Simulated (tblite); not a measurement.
**Run report: C$_{4}$H$_{7}$F$_{3}$GeO, geometry relaxation (part 1 of 4)**

The run: geometry relaxation of C$_{4}$H$_{7}$F$_{3}$GeO. Method and program: GFN2-xTB geometry optimisation, gas phase (tblite 0.8.0).

It belongs to a series of runs on one base structure; here: C replaced by Ge.

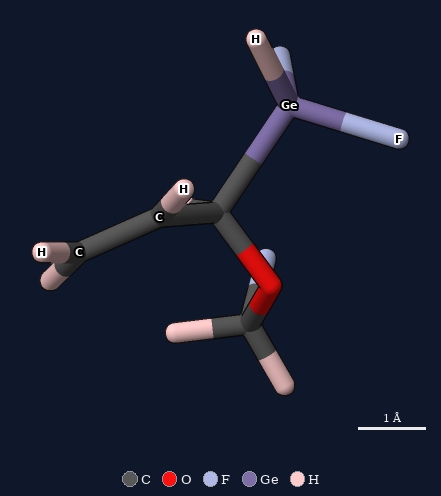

Figure 1. The structure as given in the input (stick view, seen at a tilt). Sticks mark near contacts. Bond lengths as drawn: C–C 1.32 to 1.46 Å, C–F 1.40 Å, C–Ge 1.95 Å, C–H 1.06 to 1.12 Å, C–O 1.38 to 1.39 Å, F–Ge 1.75 to 1.76 Å and Ge–H 1.53 Å.

### Key numbers

| quantity | value |
| --- | --- |
| outcome | converged |
| total energy | −881.0156 eV |
| hardware | 1 CPU thread, shared host |
| wall time | 1.7 s |
| peak memory | 0.18 GiB |

### Input
```
{"job": {"kind": "relax", "xc": "GFN2-xTB", "basis": "xTB"}, "charge": 0, "multiplicity": 1}
C      2.142000    -1.038600    -0.132100
C      0.949400    -1.073300     0.437700
C     -0.126000    -0.103500     0.250700
O     -0.073700     0.963200     1.131300
C      0.084100     2.106600     0.349000
F     -1.041600     2.147300    -0.480100
Ge    -1.877000    -0.958200     0.364500
F     -2.642300    -0.352300     1.814800
F     -2.798700    -0.423200    -1.030400
H      2.866900    -1.817900     0.094500
H      2.396400    -0.263700    -0.815900
H      0.762800    -1.910100     1.135600
H     -0.047600     0.291800    -0.784700
H      0.209700     3.012300     0.935000
H      0.949700     1.915300    -0.336400
H     -1.761900    -2.486700     0.322400
```

The first line tells a small driver script what to run in tblite; the rest is the geometry in Å.

Command:
```bash
OMP_NUM_THREADS=1 python <driver script> task.json out
```

### Log
```
step      E/eV     max force
  0    -880.21230    2.069
  1    -880.34559    0.730
  2    -880.38596    0.600
  3    -880.46366    1.093
  4    -880.53016    0.891
  5    -880.61040    0.769
  6    -880.65128    0.592
  7    -880.68760    0.631
  8    -880.71784    0.468
  9    -880.73608    0.313
 10    -880.74484    0.176
 11    -880.74966    0.226
 12    -880.75345    0.193
 13    -880.75698    0.146
 14    -880.76027    0.141
 15    -880.76346    0.142
 16    -880.76688    0.134
 17    -880.77088    0.157
 18    -880.77550    0.180
 19    -880.77985    0.167
 20    -880.78321    0.149
 21    -880.78624    0.160
 22    -880.78957    0.167
 23    -880.79289    0.185
 24    -880.79566    0.135
 25    -880.79776    0.092
 26    -880.79959    0.105
 27    -880.80149    0.106
 28    -880.80345    0.115
 29    -880.80542    0.132
 30    -880.80755    0.144
 31    -880.80993    0.130
 32    -880.81241    0.127
 33    -880.81460    0.114
 34    -880.81620    0.099
 35    -880.81725    0.076
 36    -880.81810    0.086
 37    -880.81911    0.106
 38    -880.82059    0.114
 39    -880.82273    0.138
 40    -880.82528    0.127
 41    -880.82781    0.158
 42    -880.83040    0.167
 43    -880.83356    0.188
 44    -880.83765    0.249
 45    -880.84212    0.261
 46    -880.84770    0.201
 47    -880.85363    0.244
 48    -880.85958    0.298
 49    -880.86765    0.383
 50    -880.87653    0.307
 51    -880.88360    0.171
 52    -880.88877    0.195
 53    -880.89213    0.199
 54    -880.90279    0.213
 55    -880.90908    0.178
 56    -880.91081    0.400
 57    -880.91353    0.258
 58    -880.91689    0.112
 59    -880.91908    0.108
 60    -880.92825    0.192
 61    -880.93263    0.207
 62    -880.93713    0.203
 63    -880.94053    0.198
 64    -880.94531    0.162
 65    -880.94844    0.213
 66    -880.95510    0.235
 67    -880.96194    0.184
 68    -880.96593    0.363
 69    -880.97068    0.216
 70    -880.97582    0.167
 71    -880.98248    0.131
 72    -880.98764    0.114
 73    -880.99112    0.130
 74    -880.99285    0.099
 75    -880.99423    0.115
 76    -880.99582    0.104
 77    -880.99716    0.076
 78    -880.99832    0.082
 79    -880.99931    0.075
 80    -881.00023    0.118
 81    -881.00106    0.093
 82    -881.00192    0.095
 83    -881.00272    0.069
 84    -881.00334    0.079
 85    -881.00373    0.045
 86    -881.00401    0.037
 87    -881.00428    0.034
 88    -881.00454    0.054
 89    -881.00478    0.071
 90    -881.00498    0.063
 91    -881.00517    0.043
 92    -881.00539    0.036
 93    -881.00568    0.043
 94    -881.00607    0.054
 95    -881.00659    0.068
 96    -881.00716    0.072
 97    -881.00776    0.066
 98    -881.00839    0.063
 99    -881.00908    0.056
100    -881.00972    0.046
101    -881.01015    0.063
102    -881.01031    0.061
103    -881.01062    0.040
104    -881.01086    0.033
105    -881.01122    0.033
106    -881.01158    0.030
107    -881.01215    0.048
108    -881.01258    0.061
109    -881.01288    0.050
110    -881.01312    0.028
111    -881.01326    0.021
112    -881.01336    0.022
113    -881.01346    0.019
114    -881.01357    0.021
115    -881.01366    0.032
116    -881.01377    0.024
117    -881.01387    0.019
118    -881.01393    0.015
119    -881.01397    0.013
120    -881.01399    0.013
121    -881.01402    0.013
122    -881.01405    0.016
123    -881.01410    0.018
124    -881.01419    0.021
125    -881.01433    0.021
126    -881.01449    0.030
127    -881.01463    0.035
128    -881.01474    0.033
129    -881.01484    0.024
130    -881.01493    0.018
131    -881.01501    0.021
132    -881.01508    0.020
133    -881.01516    0.017
134    -881.01526    0.018
135    -881.01534    0.018
136    -881.01539    0.018
137    -881.01542    0.015
138    -881.01544    0.013
139    -881.01547    0.013
140    -881.01550    0.015
141    -881.01554    0.019
142    -881.01558    0.015
143    -881.01560    0.008
```

### Trajectory as extended XYZ (Å, eV, eV/Å), 50 of the 144 frames kept, from step=0 to step=143
```
16
Properties=species:S:1:pos:R:3:forces:R:3 step=0 energy=-880.21230
C     2.1420   -1.0386   -0.1321   -0.1500  -0.4690   0.3470
C     0.9494   -1.0733    0.4377    1.0090  -1.5670   0.8670
C    -0.1260   -0.1035    0.2507   -0.0980  -0.3500  -1.5070
O    -0.0737    0.9632    1.1313    0.4540   2.0020   0.2550
C     0.0841    2.1066    0.3490   -0.0330  -1.2090  -0.3090
F    -1.0416    2.1473   -0.4801    0.5280   0.7960   0.4900
Ge   -1.8770   -0.9582    0.3645   -0.2800  -0.2370   0.0190
F    -2.6423   -0.3523    1.8148   -0.2060  -0.2240  -0.2360
F    -2.7987   -0.4232   -1.0304   -0.1870  -0.1650   0.2280
H     2.8669   -1.8179    0.0945   -0.1190   0.4140  -0.2340
H     2.3964   -0.2637   -0.8159    0.3160   0.2380  -0.3320
H     0.7628   -1.9101    1.1356   -0.0600   0.5100  -0.2210
H    -0.0476    0.2918   -0.7847    0.0210  -0.4480   0.2360
H     0.2097    3.0123    0.9350   -0.3970   0.0310   0.0850
H     0.9497    1.9153   -0.3364   -0.2980   0.6570   0.2390
H    -1.7619   -2.4867    0.3224   -0.4990   0.0220   0.0740
16
Properties=species:S:1:pos:R:3:forces:R:3 step=3 energy=-880.46366
C     2.1491   -1.0498   -0.1318    0.1340   0.0010  -0.0440
C     0.9802   -1.1171    0.4677   -0.1680   0.2140  -0.0720
C    -0.1077   -0.1328    0.2202    0.0060   0.3290   0.3350
O    -0.0450    1.0125    1.1230    0.0570  -1.0620  -0.2540
C     0.0938    2.0967    0.3437   -0.0320   0.3230  -0.1540
F    -1.0177    2.2149   -0.4568   -0.2150   0.3410  -0.1810
Ge   -1.8930   -0.9713    0.3662    0.2670   0.0370  -0.0220
F    -2.6623   -0.3739    1.7929   -0.2540  -0.1360  -0.0710
F    -2.8171   -0.4391   -1.0088   -0.2140  -0.1030   0.1270
H     2.8799   -1.8000    0.0781    0.3940  -0.1080  -0.0670
H     2.4126   -0.2651   -0.8246   -0.0250  -0.1010   0.0330
H     0.7507   -1.9103    1.1552    0.0390  -0.1650   0.2610
H    -0.0381    0.2619   -0.7964    0.1570  -0.2560  -0.0680
H     0.1751    2.9977    0.9301   -0.0410   0.4070   0.4050
H     0.9420    1.9701   -0.3327    0.3360   0.3650  -0.3010
H    -1.8099   -2.4855    0.3301   -0.4410  -0.0850   0.0740
16
Properties=species:S:1:pos:R:3:forces:R:3 step=6 energy=-880.65128
C     2.1720   -1.0697   -0.1303    0.0180  -0.1700   0.2110
C     1.0082   -1.1502    0.4949    0.0390   0.0270  -0.1560
C    -0.0718   -0.1539    0.2143   -0.0380   0.0050  -0.2630
O     0.0062    0.9829    1.0642   -0.0940   0.4060  -0.1860
C     0.1070    2.1345    0.3325   -0.0790   0.2200  -0.0220
F    -1.0078    2.3535   -0.4455   -0.0850  -0.3740  -0.1630
Ge   -1.8842   -0.9899    0.3654    0.1230  -0.0680  -0.0230
F    -2.7284   -0.4242    1.7521   -0.1670   0.0080   0.0930
F    -2.8756   -0.4765   -0.9600   -0.1420   0.0040  -0.0200
H     2.9513   -1.7871    0.0452    0.1170  -0.1020   0.0720
H     2.4293   -0.2838   -0.8303   -0.2440  -0.1230   0.1090
H     0.7434   -1.9285    1.2155    0.3860   0.2260  -0.2180
H    -0.0007    0.1845   -0.8271    0.1390  -0.0720   0.0070
H     0.1209    3.0111    0.9746    0.3400   0.0120   0.4850
H     0.9667    2.1031   -0.3615   -0.0690   0.1390   0.0270
H    -1.9442   -2.4968    0.3521   -0.2440  -0.1380   0.0450
16
Properties=species:S:1:pos:R:3:forces:R:3 step=9 energy=-880.73608
C     2.1933   -1.0951   -0.1129    0.1410   0.0360  -0.1140
C     1.0219   -1.1569    0.4910    0.0540   0.0570   0.0670
C    -0.0546   -0.1563    0.1912    0.1220   0.0540  -0.0490
O     0.0178    1.0015    1.0157   -0.0440   0.1010   0.0740
C     0.1044    2.1822    0.3235    0.0060  -0.0270   0.0200
F    -1.0118    2.3770   -0.4581    0.0950  -0.0810   0.0700
Ge   -1.8748   -1.0075    0.3640   -0.2950  -0.0520   0.0390
F    -2.7772   -0.4484    1.7408    0.0610  -0.0120  -0.0370
F    -2.9187   -0.4946   -0.9375    0.0220  -0.0060   0.0200
H     2.9980   -1.7946    0.0416   -0.1120  -0.0370   0.1600
H     2.4084   -0.3089   -0.8203   -0.0160  -0.0250  -0.0550
H     0.7850   -1.9156    1.2241    0.0990  -0.0070   0.0410
H     0.0344    0.1420   -0.8514    0.0290   0.1090  -0.2450
H     0.1350    3.0146    1.0474    0.0690  -0.2740  -0.1350
H     0.9697    2.1866   -0.3719   -0.1580   0.1540   0.1180
H    -2.0384   -2.5171    0.3685   -0.0720   0.0090   0.0270
16
Properties=species:S:1:pos:R:3:forces:R:3 step=12 energy=-880.75345
C     2.2037   -1.0981   -0.1152   -0.0510   0.0300   0.0050
C     1.0330   -1.1514    0.4939    0.0270   0.0580  -0.0160
C    -0.0437   -0.1520    0.1789   -0.0480  -0.0440  -0.0520
O     0.0172    1.0062    1.0095    0.0170  -0.1880  -0.0410
C     0.1029    2.1860    0.3239   -0.0160  -0.1020   0.0240
F    -1.0085    2.3758   -0.4566   -0.0680   0.0170   0.0100
Ge   -1.8910   -1.0140    0.3654    0.1090   0.0280  -0.0440
F    -2.7841   -0.4537    1.7375    0.0040   0.0330   0.0490
F    -2.9284   -0.4985   -0.9323   -0.0390   0.0190  -0.0400
H     2.9997   -1.8011    0.0567   -0.0360  -0.0130   0.0980
H     2.4048   -0.3154   -0.8268    0.0900  -0.0150  -0.1140
H     0.8044   -1.9114    1.2298    0.0430   0.0660   0.0320
H     0.0449    0.1425   -0.8736    0.0010   0.0520   0.0480
H     0.1441    2.9966    1.0564   -0.0320   0.0320   0.0410
H     0.9609    2.2192   -0.3667    0.0610   0.0260  -0.0260
H    -2.0676   -2.5219    0.3752   -0.0620  -0.0010   0.0250
16
Properties=species:S:1:pos:R:3:forces:R:3 step=15 energy=-880.76346
C     2.2090   -1.0942   -0.1198    0.0410  -0.0030   0.0010
C     1.0414   -1.1405    0.4938   -0.0470  -0.0750  -0.1000
C    -0.0416   -0.1573    0.1629   -0.0280  -0.0590  -0.0150
O     0.0189    0.9875    1.0014    0.0170   0.1150  -0.0240
C     0.1004    2.1752    0.3279    0.0030   0.0750  -0.0070
F    -1.0138    2.3754   -0.4508   -0.0060  -0.0330   0.0610
Ge   -1.8919   -1.0152    0.3601   -0.0020  -0.0140  -0.0300
F    -2.7844   -0.4519    1.7411    0.0690   0.0230  -0.0220
F    -2.9391   -0.4979   -0.9347   -0.0040   0.0120  -0.0100
H     2.9923   -1.8052    0.0835    0.0110   0.0780   0.0170
H     2.4172   -0.3249   -0.8485    0.0700  -0.1210  -0.0240
H     0.8242   -1.8968    1.2390    0.0160   0.1260   0.0120
H     0.0514    0.1524   -0.8845   -0.0100  -0.0290   0.0270
H     0.1438    2.9831    1.0649   -0.0810  -0.0150   0.0770
H     0.9601    2.2426   -0.3637   -0.0170  -0.1210   0.0230
H    -2.0956   -2.5234    0.3835   -0.0330   0.0390   0.0140
16
Properties=species:S:1:pos:R:3:forces:R:3 step=18 energy=-880.77550
C     2.2176   -1.0894   -0.1250    0.0380  -0.0710  -0.0440
C     1.0431   -1.1356    0.4727   -0.0140   0.0070   0.0010
C    -0.0467   -0.1676    0.1432    0.0570   0.1670   0.0370
O     0.0217    0.9746    0.9917   -0.0160   0.0060   0.1020
C     0.0962    2.1706    0.3336   -0.0270   0.0130   0.0440
F    -1.0247    2.3651   -0.4346    0.0100   0.0240  -0.0010
Ge   -1.8925   -1.0163    0.3477   -0.1430   0.0070   0.0160
F    -2.7671   -0.4420    1.7430    0.1090   0.0180  -0.0830
F    -2.9498   -0.4928   -0.9420    0.0340  -0.0010   0.0280
H     2.9858   -1.7979    0.1223    0.1550   0.0240  -0.0010
H     2.4470   -0.3571   -0.8829    0.0060  -0.0720  -0.0250
H     0.8495   -1.8566    1.2531   -0.0510   0.0020   0.0590
H     0.0545    0.1626   -0.8923   -0.0450  -0.0590  -0.1430
H     0.1295    2.9664    1.0874   -0.0380  -0.0440  -0.0090
H     0.9577    2.2420   -0.3569   -0.0700  -0.0500   0.0270
H    -2.1294   -2.5172    0.3952   -0.0050   0.0290  -0.0080
16
Properties=species:S:1:pos:R:3:forces:R:3 step=20 energy=-880.78321
C     2.2269   -1.0931   -0.1307   -0.0140  -0.1010  -0.0110
C     1.0459   -1.1342    0.4579    0.0720   0.0890   0.0950
C    -0.0454   -0.1663    0.1295    0.0350   0.0520  -0.0160
O     0.0250    0.9683    0.9887   -0.0450  -0.0910   0.0470
C     0.0914    2.1701    0.3407   -0.0540  -0.0710   0.0640
F    -1.0315    2.3648   -0.4217   -0.0240   0.0300  -0.0420
Ge   -1.9013   -1.0176    0.3390    0.0550   0.0340  -0.0160
F    -2.7490   -0.4348    1.7369    0.0400   0.0680   0.0030
F    -2.9583   -0.4904   -0.9437   -0.0080   0.0200  -0.0130
H     2.9961   -1.7890    0.1486    0.1410   0.0020  -0.0160
H     2.4701   -0.3884   -0.9099   -0.0530  -0.0470  -0.0180
H     0.8642   -1.8256    1.2691   -0.0630  -0.0030  -0.0020
H     0.0548    0.1617   -0.9087   -0.0560  -0.0240  -0.0680
H     0.1134    2.9519    1.1066    0.0220   0.0320  -0.0100
H     0.9510    2.2424   -0.3505   -0.0550   0.0190   0.0270
H    -2.1607   -2.5108    0.4041    0.0070  -0.0080  -0.0240
16
Properties=species:S:1:pos:R:3:forces:R:3 step=23 energy=-880.79289
C     2.2384   -1.1113   -0.1386    0.0400   0.0070   0.0370
C     1.0583   -1.1219    0.4553    0.0730  -0.0250   0.0400
C    -0.0384   -0.1621    0.1121    0.0080  -0.1800  -0.0440
O     0.0193    0.9541    0.9911   -0.0860   0.0130  -0.0980
C     0.0780    2.1621    0.3567   -0.0290   0.0120  -0.0190
F    -1.0416    2.3656   -0.4122   -0.0280  -0.0170   0.0320
Ge   -1.9024   -1.0149    0.3269    0.1180  -0.0100  -0.0260
F    -2.7216   -0.4149    1.7311    0.0110   0.0870   0.0340
F    -2.9674   -0.4840   -0.9480   -0.0100   0.0280  -0.0180
H     3.0262   -1.7776    0.1730   -0.0300   0.0010  -0.0430
H     2.4849   -0.4317   -0.9402   -0.0860  -0.0540  -0.0080
H     0.8698   -1.7910    1.2852   -0.0200   0.0360  -0.0060
H     0.0464    0.1582   -0.9337    0.0160   0.0400   0.1020
H     0.0992    2.9404    1.1256    0.0080   0.0280   0.0100
H     0.9340    2.2419   -0.3373   -0.0060   0.0290   0.0410
H    -2.1906   -2.5039    0.4089    0.0190   0.0060  -0.0350
16
Properties=species:S:1:pos:R:3:forces:R:3 step=26 energy=-880.79959
C     2.2517   -1.1223   -0.1413    0.0160   0.0400   0.0110
C     1.0739   -1.1139    0.4550   -0.0490  -0.0680  -0.0110
C    -0.0330   -0.1749    0.0950    0.0120   0.0360   0.0430
O     0.0026    0.9391    0.9841   -0.0410   0.0090   0.0090
C     0.0632    2.1551    0.3675   -0.0100   0.0120  -0.0300
F    -1.0556    2.3609   -0.4008   -0.0390   0.0280   0.0100
Ge   -1.8936   -1.0134    0.3147   -0.0840  -0.0230   0.0250
F    -2.6932   -0.3868    1.7296    0.0740   0.0320  -0.0670
F    -2.9729   -0.4744   -0.9543    0.0600   0.0050   0.0390
H     3.0443   -1.7705    0.1913   -0.0160  -0.0350  -0.0320
H     2.4879   -0.4729   -0.9690   -0.0530  -0.0130  -0.0280
H     0.8747   -1.7578    1.2994    0.0420  -0.0080   0.0710
H     0.0426    0.1634   -0.9426    0.0840   0.0020   0.0040
H     0.0887    2.9318    1.1410   -0.0360  -0.0600  -0.0100
H     0.9207    2.2422   -0.3220    0.0170   0.0320  -0.0030
H    -2.2097   -2.4968    0.4083    0.0230   0.0110  -0.0320
```

Hardware: one thread of Intel Xeon at 2.7 GHz. The machine was shared with other jobs.
